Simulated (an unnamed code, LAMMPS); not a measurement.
# A ladder of settings on amorphous Al2O3 (155 atoms), part 2 of 3

One fixed geometry of amorphous Al2O3 (155 atoms) is solved on a ladder of settings. A setting counts as converged where the r.m.s. difference of forces stays under 1 % of the r.m.s. force.

unnamed code; Kohn-Sham DFT, PBE, PAW (set soft_2), plane waves.

The cell: 62 Al and 93 O. The quench rate of 20 K/ps is orders of magnitude faster than experiment. The network of bonds at the start is that of the classical potential that made the cell. Only the Γ point is sampled in the main run, in a cell whose shortest periodic width is 12 Å.

So far. Step 4 (K-mesh 2×2×2): Forces differ from the reference by 1.4 meV/Å r.m.s., 0.32 % of their size, within a tolerance of 1 %; the energy by -0.42 meV/atom. It took 2.3 min and 9 cycles; the reference's time can't be set against it, since the two runs asked for unlike analyses.

## (5) Dispersion D4

Semilocal functionals miss long-range dispersion, so a term for it is added. Such a term doesn't depend on the density, so the levels stay.

This step: Kohn-Sham DFT, PBE+D4, PAW (set soft_2), plane waves (unnamed code).

Contents of input.yaml:

```yaml
crystal:
  lattice:
    - [12.2588, 0.0, 0.0]
    - [0.0, 12.2588, 0.0]
    - [0.0, 0.0, 12.2588]
  atoms:
    [... the 155 atom lines of step 3 ...]
kpoints:
  mp_grid: { grid: [1, 1, 1] }
hamiltonian:
  xc: pbe
  dispersion: d4
scf:
  occupations: { method: fixed }
output:
  forces: true
  stress: true
  populations: true
  dos:
    method: { smearing: { sigma: 0.08 } }
    de: 0.1
    projected: { site_lists: { Al: [Al], O: [O] } }
  eigenvalues: true
```

Run with:

```bash
dft run input.yaml --threads 4 --pin off --max-ram 8192MiB --backend cpu --events-out ev --progress --plain --runs-dir out
```

Numbers of over 12 decimals in the logs are rounded to 6 here.

Output:

```text
[...]
Crystal: 155 atoms, lattice volume = 1842.230 Å³
Basis set: ecut = 420 eV, 36041 PW (Γ), exchange–correlation on 180×180×180 points (8 copies of the dense FFT grid, shifted against one another)
Bands: 527, of which v1, the nominal top of the filled ones, is band 372 counted from 1 (371 counted from 0)
Symmetry: 1 space group operations
[...]
k-points: 1
[...]
SCF iter   1: F=—  HF=-86334.529388 eV  |F-HF|=—  |Δ(HF+E_count)|=         —  Δρ=2.37e-3  dr2=2.17e-1  ethr=1.77e-3  ⟨swp⟩=6.0  Hψ=1912  notcnv=0  defer=151
[...]
SCF iter   8: F=—  HF=-86334.500303 eV  |F-HF|=—  |Δ(HF+E_count)|=   4.66e-7  Δρ=4.94e-6  dr2=3.39e-7  ethr=1.73e-10  ⟨swp⟩=2.0  Hψ=748  notcnv=0  defer=148
SCF iter   9: F=-86334.500303 eV  HF=-86334.500303 eV  |F-HF|=1.02e-9  |Δ(HF+E_count)|=   2.27e-8  Δρ=1.08e-6  dr2=1.75e-8  ethr=1.34e-11  ⟨swp⟩=22.0  Hψ=3602  notcnv=0
SCF 1 converged in 9 iterations: F = -86334.500303 eV  dr2 = 1.75e-8
[...]
SCF converged after 9 iterations
Free energy (F): -86334.500303 eV
[...]
Internal energy: -86334.500303 eV  (E = F + TS)
E sigma→0 (E₀):  -86334.500303 eV
Fermi energy:    5.204622 eV
[...]
Σ components = -86334.500303   (vs F -86334.500303, Δ=0.00e0)
--- Forces (eV/Å), atoms counted from 1 ---
  atom   1  Al     0.26442145     0.25751824     0.17722141
  atom   2  Al    -0.06049441    -0.00325403     0.11080614
  atom   3  Al    -0.39602185    -0.27572646    -0.00963467
  atom   4  Al    -0.39760258    -0.57674604    -0.26020255
[...]
atom 155  O      0.32817930     1.00879631     0.19231218
  max |Σ_I F_I| component: 1.87e-4 eV/Å
--- Stress (GPa, compression-positive) ---
        4.979146      -0.525968      -0.261953
       -0.525973       3.268208      -0.248219
       -0.261934      -0.248219       1.721166
  P = ⅓ Tr σ = 3.3228 GPa (33.228 kbar)
--- Band table (eV) ---
[...]
--- Löwdin populations: 155 sites ---
  site symbol       q [e]
     0     Al      1.6122
     1     Al      1.6158
     2     Al      1.6023
[...]
154      O      6.8448
  spilling = 0.008513 (of n_electrons = 744.000000)
```

The job ended after 16 s (4 threads of AMD EPYC 9B45 (Zen 5), shared host; peak memory 2.7 GiB).

Forces differ from the reference by 16 meV/Å r.m.s., 3.6 % of their size; the pressure by -2.8 GPa.

## (6) Cutoff 600 eV

The basis is enlarged, to see how much basis error the reference still holds. It goes from 420 to 600 eV.

This step: Kohn-Sham DFT, PBE, PAW (set soft_2), plane waves (unnamed code).

input.yaml, the sections that differ from step 5:

```yaml
hamiltonian:
  xc: pbe
output:
  forces: true
  stress: true
  populations: true
  dos:
    method: { smearing: { sigma: 0.15 } }
    de: 0.1
    projected: { site_lists: { Al: [Al], O: [O] } }
  eigenvalues: true
basis:
  ecutwfc: "600 eV"
# crystal, kpoints, scf: as in step 5
```

Output:

```text
[...]
Crystal: 155 atoms, lattice volume = 1842.230 Å³
Basis set: ecut = 600 eV, 61445 PW (Γ), exchange–correlation on 200×200×200 points (8 copies of the dense FFT grid, shifted against one another)
Bands: 527, of which v1, the nominal top of the filled ones, is band 372 counted from 1 (371 counted from 0)
Symmetry: 1 space group operations
[...]
k-points: 1
[...]
SCF iter   1: F=—  HF=-86303.142855 eV  |F-HF|=—  |Δ(HF+E_count)|=         —  Δρ=2.50e-3  dr2=2.19e-1  ethr=1.77e-3  ⟨swp⟩=6.0  Hψ=1915  notcnv=0  defer=151
[...]
SCF iter   8: F=—  HF=-86303.098327 eV  |F-HF|=—  |Δ(HF+E_count)|=   3.86e-7  Δρ=4.60e-6  dr2=2.96e-7  ethr=1.69e-10  ⟨swp⟩=3.0  Hψ=748  notcnv=0  defer=148
SCF iter   9: F=-86303.098327 eV  HF=-86303.098327 eV  |F-HF|=3.16e-9  |Δ(HF+E_count)|=   3.18e-8  Δρ=9.83e-7  dr2=1.53e-8  ethr=1.34e-11  ⟨swp⟩=23.0  Hψ=3651  notcnv=0
SCF 1 converged in 9 iterations: F = -86303.098327 eV  dr2 = 1.53e-8
[...]
SCF converged after 9 iterations
Free energy (F): -86303.098327 eV
[...]
Internal energy: -86303.098327 eV  (E = F + TS)
E sigma→0 (E₀):  -86303.098327 eV
Fermi energy:    5.204658 eV
[...]
Σ components = -86303.098327   (vs F -86303.098327, Δ=0.00e0)
--- Forces (eV/Å), atoms counted from 1 ---
  atom   1  Al     0.26795691     0.24336007     0.17886219
  atom   2  Al    -0.08050177    -0.00045386     0.11911167
  atom   3  Al    -0.39127096    -0.29779707     0.00877795
  atom   4  Al    -0.41346359    -0.56858574    -0.29040681
[...]
atom 155  O      0.31552668     1.02418222     0.17706103
  max |Σ_I F_I| component: 6.74e-5 eV/Å
--- Stress (GPa, compression-positive) ---
        7.735355      -0.547291      -0.261015
       -0.547296       6.052076      -0.241708
       -0.260996      -0.241708       4.471347
  P = ⅓ Tr σ = 6.0863 GPa (60.863 kbar)
--- Band table (eV) ---
[...]
--- Löwdin populations: 155 sites ---
  site symbol       q [e]
     0     Al      1.6131
     1     Al      1.6166
     2     Al      1.6032
[...]
154      O      6.8439
  spilling = 0.008561 (of n_electrons = 744.000000)
```

The job ended after 21 s (4 threads; peak memory 4.2 GiB; 81 s of CPU time).

Forces differ from the reference by 0.65 meV/Å r.m.s., 0.15 % of their size, well within a tolerance of 1 %; the energy by -3.5 meV/atom. It took 21 s and 9 cycles; the reference's time can't be set against it, since the two runs asked for unlike analyses.

## (7) Functional HSE06

HSE06 mixes in a quarter of exact exchange at short range, which counters self-interaction, at a higher cost.

This step: Kohn-Sham DFT, HSE06, PAW (set soft_2), plane waves (unnamed code).

input.yaml, the sections that differ from step 6:

```yaml
hamiltonian:
  xc: hse06
output:
  forces: true
  stress: true
  populations: true
  dos:
    method: { smearing: { sigma: 0.08 } }
    de: 0.1
    projected: { site_lists: { Al: [Al], O: [O] } }
  eigenvalues: true
# crystal, kpoints, scf: as in step 6
# basis: removed
```

Output:

```text
Warning: output.stress: scf.convergence.dr2_threshold = 1e-7 eV (the SCF's general default) is looser than the 1.6e-9 eV advised for a printed stress (1e-10 eV for each atom of the cell: 155, of which 16 are counted). What an SCF threshold leaves in a stress goes as its square root, and in the free energy as the threshold itself, and one threshold admits the most on a small cell: [...]
Warning: output.stress: scf.exx.energy_threshold = 1e-6 eV is looser than the 1.6e-7 eV advised for a stress under a hybrid functional (1e-8 eV for each atom of the cell: 155, of which 16 are counted). Every SCF of the exchange loop can meet its threshold on dr2 while the loop round them stops early: [...]
[...]
davidson cushion auto → on  (no smearing: the cushion is to keep the highest requested band from converging to the state above it; pin scf.eigensolver.cushion to override)
Crystal: 155 atoms, lattice volume = 1842.230 Å³
Basis set: ecut = 420 eV, 36041 PW (Γ), exchange–correlation on 180×180×180 points (8 copies of the dense FFT grid, shifted against one another)
Bands: 527, of which v1, the nominal top of the filled ones, is band 372 counted from 1 (371 counted from 0)
Symmetry: 1 space group operations
[...]
k-points: 1
[...]
SCF iter   1: F=—  HF=-86302.407840 eV  |F-HF|=—  |Δ(HF+E_count)|=         —  Δρ=2.52e-3  dr2=2.28e-1  ethr=1.77e-3  ⟨swp⟩=11.0  Hψ=3042  notcnv=0
[...]
SCF iter   4: F=—  HF=-86302.420797 eV  |F-HF|=—  |Δ(HF+E_count)|=   7.14e-3  Δρ=3.17e-4  dr2=1.17e-3  ethr=7.77e-7  ⟨swp⟩=7.0  Hψ=1628  notcnv=0
SCF iter   5: F=-86302.421301 eV  HF=-86302.421293 eV  |F-HF|=8.33e-6  |Δ(HF+E_count)|=   4.95e-4  Δρ=9.95e-5  dr2=1.07e-4  ethr=1.57e-7  ⟨swp⟩=5.0  Hψ=1613  notcnv=0
SCF 1 stopped early in 5 iterations: F = -86302.421301 eV  dr2 = 1.07e-4
[...]
Exchange kernel: α = 0.2500, screened, ω = 0.2079 Å⁻¹, Wigner–Seitz truncation, v(0) = 985.8028 eV·Å³, q-mesh 1×1×1, nearest image of the exchange supercell L = 12.26 Å, pair-density grid 60×60×60, without the augmentation charges, whose exchange is taken in its separable form (sized by the pseudopotential files, [...]
Frozen-core exchange: fock
SCF iter   1: F=—  HF=-86320.699154 eV  |F-HF|=—  |Δ(HF+E_count)|=         —  Δρ=6.57e-3  dr2=6.06e-1  ethr=1.43e-7  ⟨swp⟩=13.0  Hψ=3840  notcnv=0
[...]
SCF iter   5: F=—  HF=-86320.722335 eV  |F-HF|=—  |Δ(HF+E_count)|=   3.39e-3  Δρ=2.55e-4  dr2=1.11e-3  ethr=6.55e-8  ⟨swp⟩=5.0  Hψ=1845  notcnv=0
SCF iter   6: F=-86320.722017 eV  HF=-86320.722079 eV  |F-HF|=6.19e-5  |Δ(HF+E_count)|=   2.56e-4  Δρ=6.84e-5  dr2=1.02e-4  ethr=6.55e-8  ⟨swp⟩=4.0  Hψ=1620  notcnv=0
SCF 2 stopped early in 6 iterations: F = -86320.722017 eV  dr2 = 1.02e-4
  Residual-converged pass: ⟨swp⟩=4.0  Hψ=1504  notcnv=0  max |occ|·‖R‖ = 5.5e-6 eV (tolerance 6.7e-6 eV)  dr2=1.03e-4  dr2_onsite=6.96e-6  max |Δocc| = 0.0e0
[...]
hybrid outer 1: dexx = +2.687e-1 eV, tail = 4.11e-4 eV
[...]
Frozen-core exchange: fock
SCF iter   1: F=—  HF=-86320.720046 eV  |F-HF|=—  |Δ(HF+E_count)|=         —  Δρ=3.12e-5  dr2=1.26e-5  ethr=2.76e-7  ⟨swp⟩=7.0  Hψ=1244  notcnv=0
[...]
SCF iter   5: F=-86320.720056 eV  HF=-86320.720056 eV  |F-HF|=2.50e-9  |Δ(HF+E_count)|=   6.75e-9  Δρ=4.64e-7  dr2=8.53e-9  ethr=6.06e-12 (applied; sched 4.47e-12)  ⟨swp⟩=3.0  Hψ=1512  notcnv=0
SCF 3 converged in 5 iterations: F = -86320.720056 eV  dr2 = 8.53e-9
[...]
hybrid outer 2: dexx = +6.335e-6 eV, tail = 5.83e-8 eV, Δε = 3.38e-3 eV (about 4.50e-5 eV left of the loop's levels), ΔF = 2.42e-3 eV/Å (tail 1.55e-4)
hybrid SCF converged: 2 outer / 11 inner (+5 warm-up), last move |dexx| = 6.33e-6 eV, tail = 5.83e-8 eV
Stability not checked: this state was not tested for a lower state beside it, because the functional holds exact exchange (a hybrid, or Hartree-Fock), whose exchange loop this test does not read (fock_operator; see scf.lower_state_search)
Free energy (F): -86320.720057 eV
Frozen-core exchange: fock
[...]
Internal energy: -86320.720057 eV  (E = F + TS)
E sigma→0 (E₀):  -86320.720057 eV
Fermi energy:    4.001563 eV
[...]
Σ components = -86320.720057   (vs F -86320.720057, Δ=0.00e0)
--- Forces (eV/Å), atoms counted from 1 ---
  atom   1  Al     0.21862035     0.36273452     0.18628822
  atom   2  Al    -0.08882855    -0.01923171     0.16905878
  atom   3  Al    -0.43783340    -0.27513295    -0.10047061
  atom   4  Al    -0.43157268    -0.49905582    -0.16584125
[...]
atom 155  O      0.54528702     0.90712151     0.30809155
  max |Σ_I F_I| component: 4.68e-4 eV/Å
--- Stress (GPa, compression-positive) ---
        2.773034      -0.416169      -0.127294
       -0.416172       0.931530      -0.394310
       -0.127278      -0.394309      -0.910868
  P = ⅓ Tr σ = 0.9312 GPa (9.312 kbar)
--- Band table (eV) ---
[...]
--- Löwdin populations: 155 sites ---
  site symbol       q [e]
     0     Al      1.5619
     1     Al      1.5630
     2     Al      1.5491
[...]
154      O      6.8752
  spilling = 0.008928 (of n_electrons = 744.000000)
```

It took 3.7 min on 4 threads; peak memory 7.2 GiB; 14 min of CPU time.

The program notes that the exchange threshold is loose for the stress and the SCF threshold is loose for the stress.

Forces differ from the reference by 94 meV/Å r.m.s., 22 % of their size; the pressure by -5.2 GPa and the gap by +1.6 eV. It took 3.7 min and 16 cycles; the reference's time can't be set against it, since the two runs asked for unlike analyses.

The run gave:

```
free energy                                      : -86320.7201 eV
free energy per atom                             : -556.9079 eV/atom
SCF cycles                                       : 16
pressure                                         : 0.9312 GPa
r.m.s. force component                           : 0.409 eV/Å
longest force                                    : 1.694 eV/Å
Fermi energy                                     : 4.002 eV
gap (highest filled to lowest empty level) : 4.357 eV
spilling of the projection                       : 0.008928
```

Length of the force by element and coordination:

```csv
element,coordination,atoms,mean length of the force (eV/Å),spread,least,most
Al,all,62,0.568,0.291,0.0748,1.45
Al,4,52,0.547,0.274,0.129,1.45
Al,5,10,0.674,0.348,0.0748,1.15
O,all,93,0.684,0.311,0.132,1.69
O,2,23,0.758,0.275,0.264,1.34
O,3,68,0.661,0.321,0.132,1.69
O,4,2,0.619,0.212,0.406,0.831
```

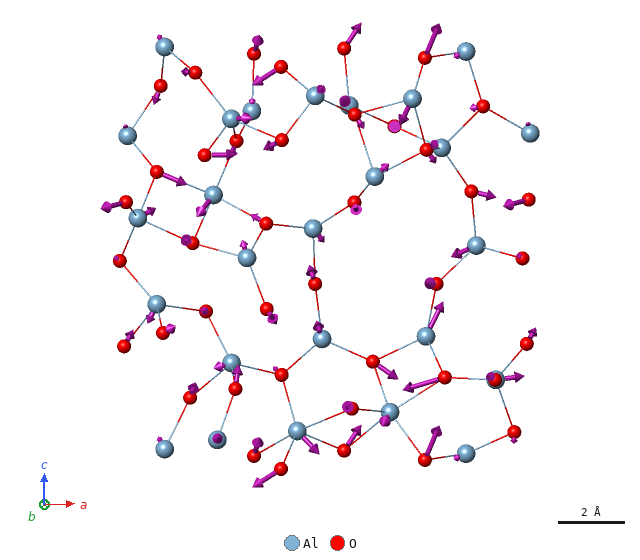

Forces as arrows; the longest in the cell is 1.69 eV/Å. Drawn is a slice 4 Å thick, seen along the normal of the ac plane. Bonds to atoms that aren't drawn are left out.

Löwdin charges by element and coordination (they lack the spilled electrons, 0.043 e an atom on average):

```
element  coordination  atoms  mean charge (e)  spread   least    most
     Al           all     62             1.43   0.027    1.35    1.49
     Al             4     52             1.44  0.0208    1.38    1.49
     Al             5     10             1.39   0.021    1.35    1.43
      O           all     93           -0.881  0.0201  -0.930  -0.830
      O             2     23           -0.908  0.0159  -0.930  -0.879
      O             3     68           -0.873  0.0106  -0.893  -0.830
      O             4      2           -0.844  0.0024  -0.847  -0.842
```

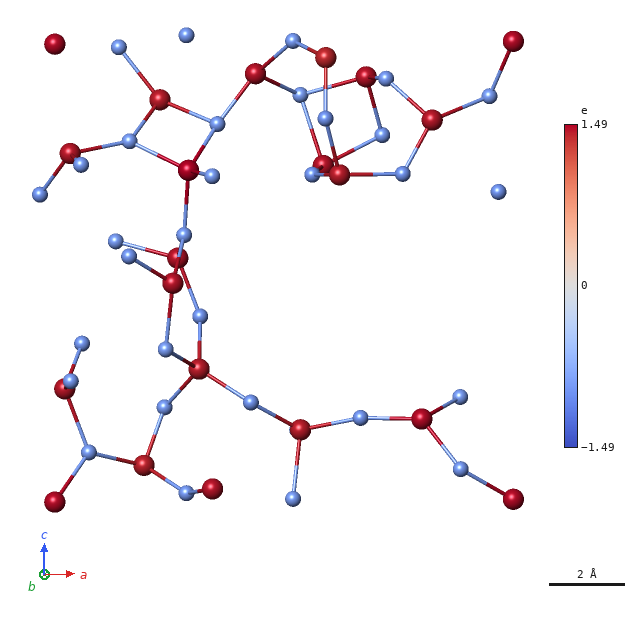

Atoms coloured by Löwdin charge. Drawn is a slice 4 Å thick, seen along the normal of the ac plane. Bonds to atoms that aren't drawn are left out.

States in the cell by windows of 1 eV, zero at the Fermi level; the larger projections on atomic orbitals stand beside the total:

```csv
from (eV),to (eV),total,O p,Al p
-14,-9,0.0,0.0,0.0
-9,-8,17.4,13.3,1.1
-8,-7,55.3,42.6,4.3
-7,-6,61.1,48.4,7.5
-6,-5,80.9,67.5,9.1
-5,-4,92.7,81.7,7.7
-4,-3,93.7,86.6,4.5
-3,-2,89.9,85.0,2.7
-2,-1,56.1,53.4,1.6
-1,0,9.9,9.4,0.3
0,1,1.0,1.0,0.0
1,4,0.0,0.0,0.0
4,5,2.0,0.0,0.1
```

The curve was stored every 0.100 eV, coarse against its broadening of 0.08 eV, so these counts are rough.

With fixed occupations the program's Fermi level is the highest filled level; weight inside the gap is the broadening of levels at its edges.

Between -22 and -14 eV lie 186 more states.

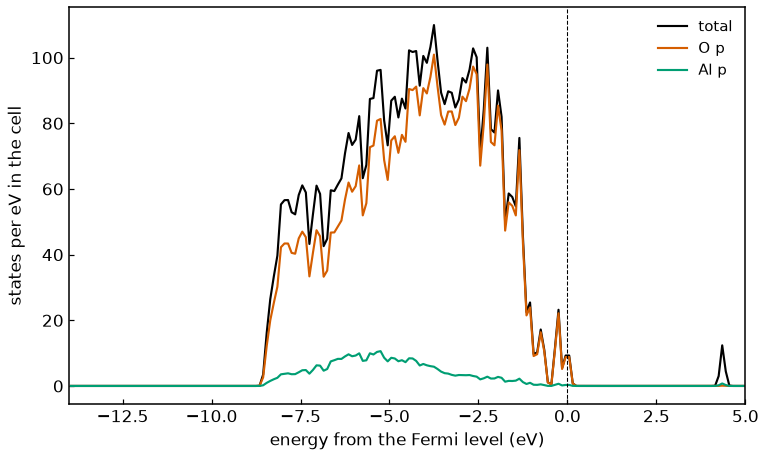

Total and projected density of states, with the broadening of the input.

The levels nearest the highest filled one (over half full), pooled over k-points and spins:

| level less the highest filled one (eV) | occupation |
| --- | --- |
| -1.02 | 2 |
| -0.802 | 2 |
| -0.691 | 2 |
| -0.285 | 2 |
| -0.254 | 2 |
| 0 | 2 |
| 4.36 | 0 |
| 5.77 | 0 |
| 5.91 | 0 |
| 5.97 | 0 |
| 6.12 | 0 |
| 6.24 | 0 |

## (8) Another try, on a changed input

A doubtful change is made on purpose, to see how the program answers.

This step: Kohn-Sham DFT, PBE, PAW (set soft_2), plane waves (unnamed code).

Contents of input.yaml:

```yaml
crystal:
  lattice:
    - [12.2588, 0.0, 0.0]
    - [0.0, 12.2588, 0.0]
    - [0.0, 0.0, 12.2588]
  atoms:
    - { symbol: Al, position: [0.46474, 0.58807, 0.91526] }
    - { symbol: Al, position: [0.10501, 0.7918, 0.02144] }
    - { symbol: Al, position: [0.26863, 0.75905, 0.23732] }
    - { symbol: Al, position: [0.92562, 0.05735, 0.66717] }
    - { symbol: Al, position: [0.29845, 0.63383, 0.50963] }
    - { symbol: Al, position: [0.17729, 0.03316, 0.66246] }
    - { symbol: Al, position: [0.6336, 0.38014, 0.71147] }
    - { symbol: Al, position: [0.70867, 0.62382, 0.9038] }
    - { symbol: Al, position: [0.61645, 0.64337, 0.70892] }
    - { symbol: Al, position: [0.4493, 0.00632, 0.45425] }
    - { symbol: Al, position: [0.83223, 0.27889, 0.00941] }
    - { symbol: Al, position: [0.62489, 0.15499, 0.57243] }
    - { symbol: Al, position: [0.81814, 0.45421, 0.17081] }
    - { symbol: Al, position: [0.17891, 0.23313, 0.00721] }
    - { symbol: Al, position: [0.01776, 0.86024, 0.79504] }
    - { symbol: Al, position: [0.9214, 0.71081, 0.19588] }
    - { symbol: Al, position: [0.47942, 0.24719, 0.37972] }
    - { symbol: Al, position: [0.68616, 0.25738, 0.19418] }
    - { symbol: Al, position: [0.1846, 0.31442, 0.25538] }
    - { symbol: Al, position: [0.08135, 0.1219, 0.41755] }
    - { symbol: Al, position: [0.31089, 0.4769, 0.715] }
    - { symbol: Al, position: [0.27088, 0.39209, 0.47602] }
    - { symbol: Al, position: [0.97617, 0.09267, 0.05693] }
    - { symbol: Al, position: [0.5012, 0.86999, 0.28605] }
    - { symbol: Al, position: [0.47508, 0.81458, 0.56547] }
    - { symbol: Al, position: [0.32818, 0.88524, 0.85261] }
    - { symbol: Al, position: [0.95504, 0.25636, 0.25524] }
    - { symbol: Al, position: [0.60303, 0.37292, 0.96822] }
    - { symbol: Al, position: [0.66398, 0.784, 0.11054] }
    - { symbol: Al, position: [0.79396, 0.80983, 0.76459] }
    - { symbol: Al, position: [0.22575, 0.7847, 0.65318] }
    - { symbol: Al, position: [0.55948, 0.53807, 0.14141] }
    [... 117 atom lines left out ...]
    - { symbol: O, position: [0.39492, 0.3156, 0.47628] }
    - { symbol: O, position: [0.57311, 0.74874, 0.63586] }
    - { symbol: O, position: [0.81922, 0.30449, 0.23213] }
    - { symbol: O, position: [0.44762, 0.48604, 0.20625] }
    - { symbol: O, position: [0.59891, 0.07622, 0.69414] }
    - { symbol: O, position: [0.97676, 0.18652, 0.68677] }
kpoints:
  mp_grid: { grid: [1, 1, 1] }
hamiltonian:
  xc: pbe
scf:
  occupations: { method: fixed }
  max_iter: 75
output:
  forces: true
```

Output:

```text
Engine: dft, x86_64-unknown-linux-gnu
Pseudopotentials: kind: paw
Pseudopotential: Al, paw, valence charge 3, recommended cutoff 420 eV (normal), Al.paw
Pseudopotential: O, paw, valence charge 6, recommended cutoff 420 eV (normal), O.paw
Functional definition: PBE
  parameter kappa = 0.804
  parameter beta = 0.066725
  exchange = pbe_x(kappa = kappa, mu = beta*pi^2/3)
  correlation = pbe_c(beta = beta)
Crystal: 155 atoms, lattice volume = 1842.230 Å³
Basis set: ecut = 420 eV, 36041 PW (Γ), exchange–correlation on 180×180×180 points (8 copies of the dense FFT grid, shifted against one another)
Bands: 527, of which v1, the nominal top of the filled ones, is band 372 counted from 1 (371 counted from 0)
Symmetry: 1 space group operations
Space group: P1 (ITA 1), of the structure as read, at distance tolerance 1.2e-4 Å
k-points: 1
Non-local potential: Al, projectors of the file, l = 0: 2, l = 1: 2, l = 2: 1
Non-local potential: O, projectors of the file, l = 0: 2, l = 1: 2, l = 2: 1
PAW form: soft (Blöchl's): semilocal exchange-correlation on the pseudo side does not see the compensation charge
PAW one-centre angular grid: Al, 110 points (default); XC on 64 Gauss nodes
PAW one-centre angular grid: O, 110 points (default); XC on 64 Gauss nodes
Initial density: superposition of atomic densities (neutral atoms: chi_scale 0, normalization atom), corrected by the library's trained network
Initial wavefunctions: pseudopotential atomic-orbital guess
Functional: x = pbe(κ = 0.804, μ = 0.219515), c = pbe(β = 0.066725)
SCF iter   1: F=—  HF=-112395.578429 eV  |F-HF|=—  |Δ(HF+E_count)|=         —  Δρ=1.71e0  dr2=2.92e5  ethr=1.77e-3  ⟨swp⟩=48.0  Hψ=26616  notcnv=114  defer=155
preconditioner: auto → Resta (q_TF=auto, 2.346 Å⁻¹)  ε∞=1.3  [insulator: Δε(μ)=0.204 eV  Ē_g=28.522 eV  n_scr=388 (ndim 8)  ℏωp=16.8 eV  f_vac=0.149  ε∞_Penn≈1.3  vacuum switching on, ρ_ref=5.9e-2 e/Å³]
SCF iter   2: F=—  HF=-218787.265340 eV  |F-HF|=—  |Δ(HF+E_count)|=    1.06e5  Δρ=1.38e0  dr2=4.34e5  ethr=1.77e-3  ⟨swp⟩=46.0  Hψ=26931  notcnv=253  defer=155
SCF iter   3: F=—  HF=-124770.375798 eV  |F-HF|=—  |Δ(HF+E_count)|=    9.40e4  Δρ=1.05e0  dr2=1.38e5  ethr=1.77e-3  ⟨swp⟩=46.0  Hψ=23898  notcnv=123  defer=155
SCF iter   4: F=—  HF=-100574.067510 eV  |F-HF|=—  |Δ(HF+E_count)|=    2.42e4  Δρ=8.61e-1  dr2=7.57e4  ethr=1.77e-3  ⟨swp⟩=46.0  Hψ=20789  notcnv=34  defer=155
SCF iter   5: F=—  HF=-90331.680048 eV  |F-HF|=—  |Δ(HF+E_count)|=    1.02e4  Δρ=6.91e-1  dr2=4.91e4  ethr=1.77e-3  ⟨swp⟩=46.0  Hψ=16513  notcnv=5  defer=155
```

Run time: 60 s. Hardware: 4 threads; peak memory 2.5 GiB.

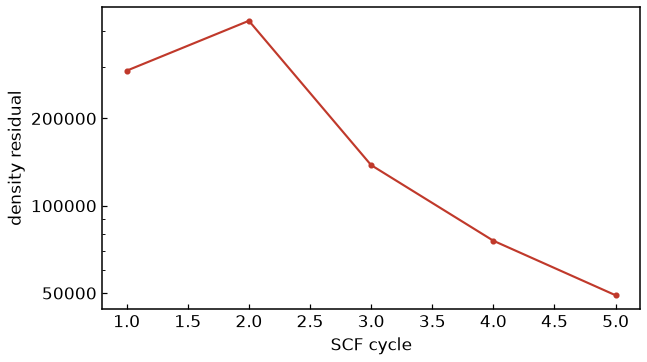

Residual by cycle in this run.

The run was cut off at its time limit.

After 5 cycles the residual stands at 49100.

The change made on purpose: crystal.atoms[86].position = [0.49239741, 0.2876, 0.02209].

[end of part 2 of 3]

[Logs are printed without paths, hosts, clocks, repeated set-up lines and the standing remarks that a program may print on its own settings, such as how far it seeks lower states.]

[Hosts, paths, dates, database ids (printed as entryN), source tags and the programs' standing remarks are cut or masked in the printed files.]
